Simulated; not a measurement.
# Molecular dynamics, with input and output: BHBrO (charge +1) (part 2 of 2)

The same run, continued: BHBrO, charge +1; RKS BLYP-D4/def2-SVP.

Geometry of the input (Å):
```
O  -0.0731  0.7984  -0.0651
B  0.0385  -0.4078  0.0367
Br 0.2011  -2.1437  0.1842
H  -0.1665  1.7531  -0.1558
```

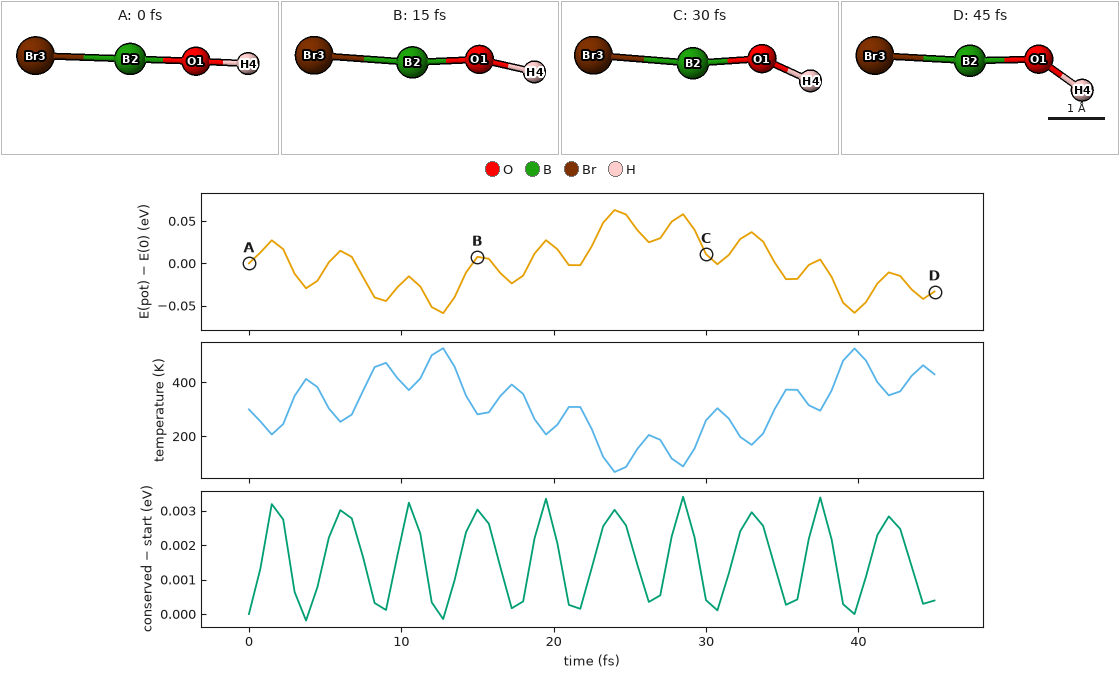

Fig. 1: Frames of the molecular dynamics (ball-and-stick, seen at a tilt) above the curves, on which the letters mark them. The trajectory kept here has 61 frames over 45 fs. The temperature starts at 300 K, ranges from 68 to 527 K and averages 283 K over the second half. The potential energy ends 0.033 eV below its first value. The conserved quantity stays within 0.0036 eV. After an unweighted best fit of the last frame on the first, the root-mean-square displacement is 0.18 Å.

```
Total energy: -72769.06648283 eV, -2674.2138685993 hartree
Atom 0 at    -0.058186     0.858715    -0.022326 Å, force     0.272989    -1.550511     0.444206 eV/Å
Atom 1 at     0.028548    -0.413389     0.011989 Å, force    -0.162916     1.958744    -0.127749 eV/Å
Atom 2 at     0.201651    -2.152937     0.184508 Å, force     0.100163    -0.984873     0.106130 eV/Å
Atom 3 at    -0.338168     1.586739    -0.591624 Å, force    -0.210235     0.576640    -0.422587 eV/Å
Dipole moment:    -0.181392     0.926982    -0.305255 e Å
```

Trajectory as extended XYZ (Å, eV, eV/Å), 21 of the 61 frames kept, from step=0 to step=60
```
4
Properties=species:S:1:pos:R:3:forces:R:3 step=0 time_fs=0.0 energy=-72769.03304 temperature=300.0
O    -0.0731    0.7984   -0.0651   -0.1800   1.9527  -0.1610
B     0.0385   -0.4078    0.0367    0.0999  -1.0751   0.0886
Br    0.2011   -2.1437    0.1842    0.1349  -1.4458   0.1241
H    -0.1665    1.7531   -0.1558   -0.0547   0.5682  -0.0517
4
Properties=species:S:1:pos:R:3:forces:R:3 step=3 time_fs=2.2 energy=-72769.01620 temperature=245.5
O    -0.0748    0.8093   -0.0603    0.1626  -1.0710   0.1616
B     0.0451   -0.4137    0.0270   -0.0594   0.4064  -0.0171
Br    0.2008   -2.1448    0.1848    0.1548  -1.5476   0.1243
H    -0.1853    1.7308   -0.1733   -0.2579   2.2122  -0.2688
4
Properties=species:S:1:pos:R:3:forces:R:3 step=6 time_fs=4.5 energy=-72769.05357 temperature=382.5
O    -0.0762    0.8185   -0.0553   -0.1144   1.0651  -0.1715
B     0.0515   -0.4179    0.0173   -0.1930   1.4703  -0.0776
Br    0.2006   -2.1469    0.1855    0.1707  -1.6195   0.1241
H    -0.2138    1.7936   -0.2009    0.1366  -0.9159   0.1251
4
Properties=species:S:1:pos:R:3:forces:R:3 step=9 time_fs=6.8 energy=-72769.02526 temperature=280.7
O    -0.0779    0.8303   -0.0507   -0.1830   1.2868  -0.3104
B     0.0570   -0.4157    0.0072   -0.2757   1.9340  -0.0748
Br    0.2005   -2.1499    0.1862    0.1614  -1.4073   0.0965
H    -0.2367    1.8225   -0.2235    0.2973  -1.8136   0.2887
4
Properties=species:S:1:pos:R:3:forces:R:3 step=12 time_fs=9.0 energy=-72769.07757 temperature=472.7
O    -0.0800    0.8453   -0.0469    0.2544  -1.4162   0.1038
B     0.0613   -0.4050   -0.0032   -0.2888   1.6854   0.0081
Br    0.2004   -2.1538    0.1870    0.1245  -0.8474   0.0302
H    -0.2474    1.7757   -0.2344   -0.0902   0.5782  -0.1421
4
Properties=species:S:1:pos:R:3:forces:R:3 step=15 time_fs=11.2 energy=-72769.06031 temperature=414.6
O    -0.0814    0.8564   -0.0428    0.4816  -2.2694   0.3696
B     0.0644   -0.3870   -0.0136   -0.1981   0.4982   0.1464
Br    0.2005   -2.1582    0.1878    0.0772  -0.1351  -0.0587
H    -0.2623    1.7546   -0.2522   -0.3607   1.9062  -0.4572
4
Properties=species:S:1:pos:R:3:forces:R:3 step=18 time_fs=13.5 energy=-72769.07298 temperature=458.3
O    -0.0815    0.8619   -0.0379   -0.2373   1.6912  -0.3705
B     0.0666   -0.3670   -0.0232   -0.0379  -1.2204   0.2710
Br    0.2006   -2.1626    0.1886    0.0371   0.4912  -0.1442
H    -0.2908    1.8069   -0.2874    0.2380  -0.9619   0.2437
4
Properties=species:S:1:pos:R:3:forces:R:3 step=21 time_fs=15.8 energy=-72769.02760 temperature=289.1
O    -0.0823    0.8717   -0.0340   -0.4426   2.6771  -0.5891
B     0.0685   -0.3522   -0.0317    0.0333  -2.0781   0.3507
Br    0.2007   -2.1668    0.1892    0.0096   0.9551  -0.2118
H    -0.3096    1.8228   -0.3132    0.3997  -1.5541   0.4501
4
Properties=species:S:1:pos:R:3:forces:R:3 step=24 time_fs=18.0 energy=-72769.04748 temperature=357.3
O    -0.0842    0.8887   -0.0316    0.2488  -0.5851   0.1306
B     0.0706   -0.3462   -0.0386   -0.0581  -1.5229   0.4028
Br    0.2008   -2.1704    0.1898   -0.0048   1.2433  -0.2550
H    -0.3120    1.7748   -0.3206   -0.1860   0.8647  -0.2784
4
Properties=species:S:1:pos:R:3:forces:R:3 step=27 time_fs=20.2 energy=-72769.01633 temperature=243.3
O    -0.0854    0.9042   -0.0289    0.6346  -2.4819   0.4708
B     0.0724   -0.3470   -0.0437   -0.2038  -0.5157   0.4161
Br    0.2010   -2.1733    0.1902   -0.0069   1.3447  -0.2718
H    -0.3224    1.7635   -0.3406   -0.4240   1.6530  -0.6151
4
Properties=species:S:1:pos:R:3:forces:R:3 step=30 time_fs=22.5 energy=-72769.01291 temperature=227.3
O    -0.0849    0.9132   -0.0252   -0.0302  -0.3939  -0.5067
B     0.0732   -0.3502   -0.0469   -0.3115   0.2148   0.3906
Br    0.2011   -2.1753    0.1904   -0.0029   1.3219  -0.2704
H    -0.3489    1.8167   -0.3844    0.3445  -1.1428   0.3865
4
Properties=species:S:1:pos:R:3:forces:R:3 step=33 time_fs=24.8 energy=-72768.97524 temperature=86.4
O    -0.0843    0.9204   -0.0227   -0.1180  -0.4098  -0.7178
B     0.0727   -0.3525   -0.0484   -0.3757   0.7147   0.3793
Br    0.2012   -2.1765    0.1905   -0.0035   1.3187  -0.2681
H    -0.3613    1.8245   -0.4128    0.4972  -1.6236   0.6067
4
Properties=species:S:1:pos:R:3:forces:R:3 step=36 time_fs=27.0 energy=-72769.00327 temperature=187.0
O    -0.0840    0.9257   -0.0222    0.5755  -2.8422   0.2325
B     0.0705   -0.3518   -0.0481   -0.3735   0.8334   0.4015
Br    0.2013   -2.1769    0.1904   -0.0132   1.3918  -0.2729
H    -0.3529    1.7639   -0.4164   -0.1888   0.6170  -0.3611
4
Properties=species:S:1:pos:R:3:forces:R:3 step=39 time_fs=29.2 energy=-72768.99333 temperature=155.0
O    -0.0820    0.9228   -0.0211    0.7835  -3.2027   0.6664
B     0.0667   -0.3475   -0.0460   -0.2726   0.2219   0.4175
Br    0.2014   -2.1765    0.1901   -0.0281   1.4760  -0.2780
H    -0.3525    1.7291   -0.4361   -0.4828   1.5049  -0.8059
4
Properties=species:S:1:pos:R:3:forces:R:3 step=42 time_fs=31.5 energy=-72769.02307 temperature=266.0
O    -0.0779    0.9112   -0.0184   -0.2069   0.4451  -0.6399
B     0.0616   -0.3424   -0.0420   -0.1029  -0.9945   0.3996
Br    0.2015   -2.1751    0.1897   -0.0422   1.4948  -0.2740
H    -0.3705    1.7525   -0.4871    0.3520  -0.9454   0.5144
4
Properties=species:S:1:pos:R:3:forces:R:3 step=45 time_fs=33.8 energy=-72769.00730 temperature=210.3
O    -0.0742    0.9004   -0.0174   -0.4940   1.7935  -0.9548
B     0.0561   -0.3417   -0.0363    0.0287  -1.8703   0.3804
Br    0.2016   -2.1729    0.1891   -0.0520   1.4322  -0.2555
H    -0.3743    1.7390   -0.5174    0.5173  -1.3554   0.8300
4
Properties=species:S:1:pos:R:3:forces:R:3 step=48 time_fs=36.0 energy=-72769.05134 temperature=372.4
O    -0.0718    0.8942   -0.0189    0.2246  -0.2876   0.2671
B     0.0506   -0.3491   -0.0288    0.0564  -1.7205   0.3601
Br    0.2016   -2.1698    0.1884   -0.0507   1.2346  -0.2147
H    -0.3565    1.6694   -0.5135   -0.2303   0.7734  -0.4125
4
Properties=species:S:1:pos:R:3:forces:R:3 step=51 time_fs=38.2 energy=-72769.04910 temperature=370.5
O    -0.0688    0.8873   -0.0197    0.5546  -1.4982   0.8476
B     0.0454   -0.3640   -0.0197    0.0074  -0.8773   0.2717
Br    0.2016   -2.1659    0.1875   -0.0295   0.8153  -0.1451
H    -0.3486    1.6332   -0.5278   -0.5325   1.5602  -0.9743
4
Properties=species:S:1:pos:R:3:forces:R:3 step=54 time_fs=40.5 energy=-72769.07886 temperature=481.4
O    -0.0645    0.8767   -0.0186   -0.2837   0.5082  -0.6876
B     0.0402   -0.3829   -0.0094   -0.0725   0.1648   0.1081
Br    0.2016   -2.1616    0.1865    0.0126   0.1856  -0.0535
H    -0.3613    1.6585   -0.5796    0.3436  -0.8587   0.6330
4
Properties=species:S:1:pos:R:3:forces:R:3 step=57 time_fs=42.8 energy=-72769.04788 temperature=367.0
O    -0.0608    0.8671   -0.0191   -0.4275   0.5538  -0.9818
B     0.0347   -0.4009    0.0014   -0.1457   1.2647  -0.0438
Br    0.2016   -2.1571    0.1855    0.0620  -0.4769   0.0376
H    -0.3605    1.6506   -0.6062    0.5112  -1.3416   0.9880
4
Properties=species:S:1:pos:R:3:forces:R:3 step=60 time_fs=45.0 energy=-72769.06625 temperature=430.0
O    -0.0582    0.8587   -0.0223    0.2730  -1.5505   0.4442
B     0.0285   -0.4134    0.0120   -0.1629   1.9587  -0.1277
Br    0.2017   -2.1529    0.1845    0.1002  -0.9849   0.1061
H    -0.3382    1.5867   -0.5916   -0.2102   0.5766  -0.4226
```

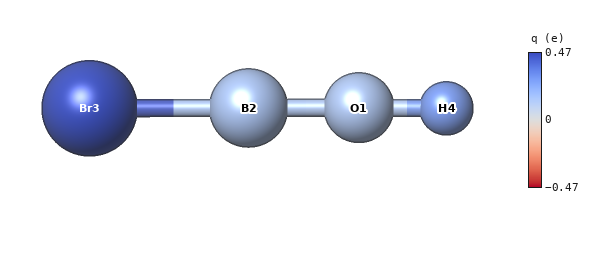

Fig. 2: Mulliken charges, as the colour of each atom (ball-and-stick view, seen on its broad side; atoms are numbered from 1 in the order of the input). By element: O +0.13, B +0.14, Br +0.45 and H +0.29 e.

Key numbers

```tsv
quantity	value
outcome	finished
mean temperature over the second half	283 K
trajectory	60 steps, 45 fs
ensemble	nve
temperature in the input	300 K
time step	0.75 fs
potential energy (last step)	−72769.0665 eV
mean-field energy (last step)	−72768.9427 eV
dispersion energy (last step)	−0.1238 eV
SCF solution under orbital rotations (last step)	stable
largest force (length of the vector) (last step)	1.970 eV/Å
wall time	93 s (CPU time 2.1 min)
peak memory	0.12 GiB
```

So short a trajectory is not equilibrated.

Hardware used: 2 threads of Intel Xeon at 2.5 GHz. The host was shared, and the program was a development build.
